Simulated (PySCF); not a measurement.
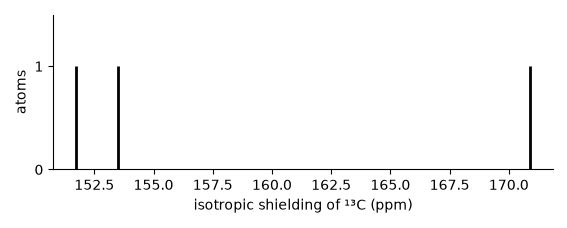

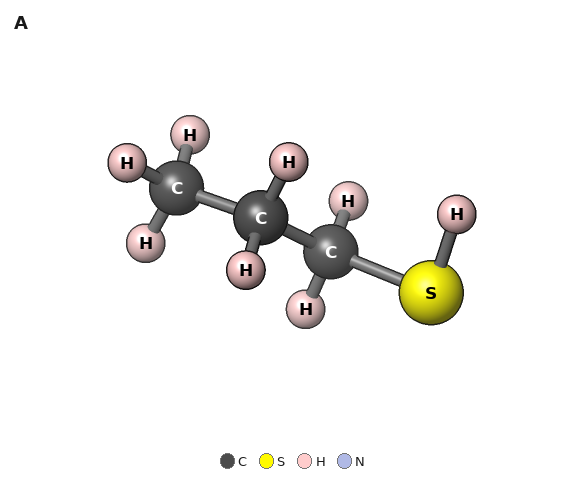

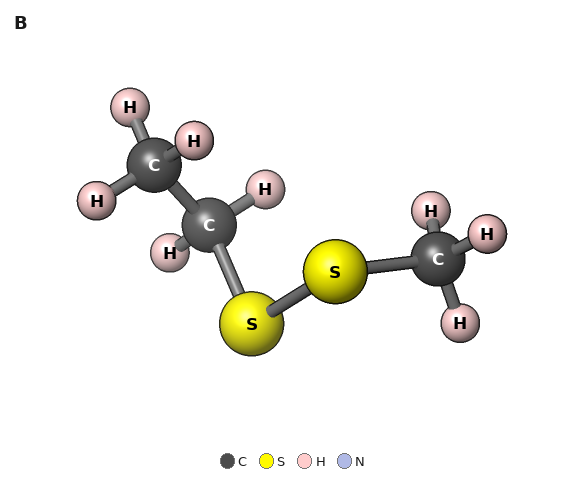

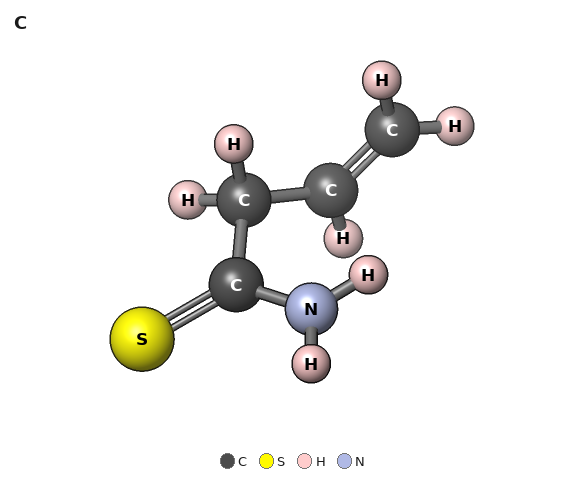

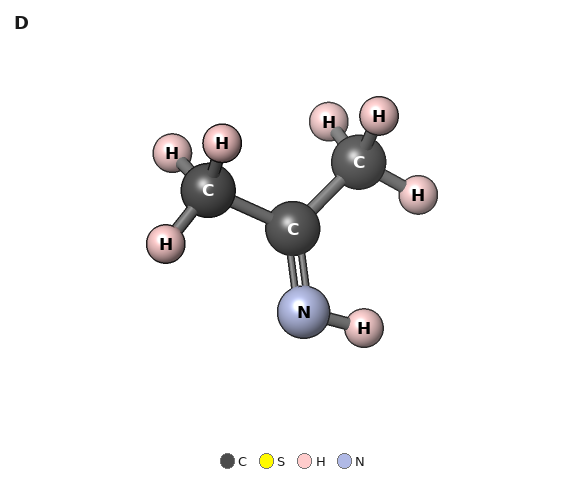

The sticks are computed shieldings of one of the molecules, for one fixed geometry (PBE0-D3(BJ)/def2-SVP) with near-equal lines merged to their mean. Low shielding means a high chemical shift. Method: GIAO PBE0/def2-TZVP NMR shielding, non-relativistic, gas phase (PySCF 2.14.0).

> Match the spectrum to a structure.

A, `CCCS`. Its 3 C atoms give lines at 151.7, 153.5, 170.9 ppm.

Run times: 4 timed runs behind this (PBE0/def2-TZVP NMR shielding; inputs of 11 to 13 atoms) needed 14 to 28 s of wall time each, on one thread (processor not recorded).
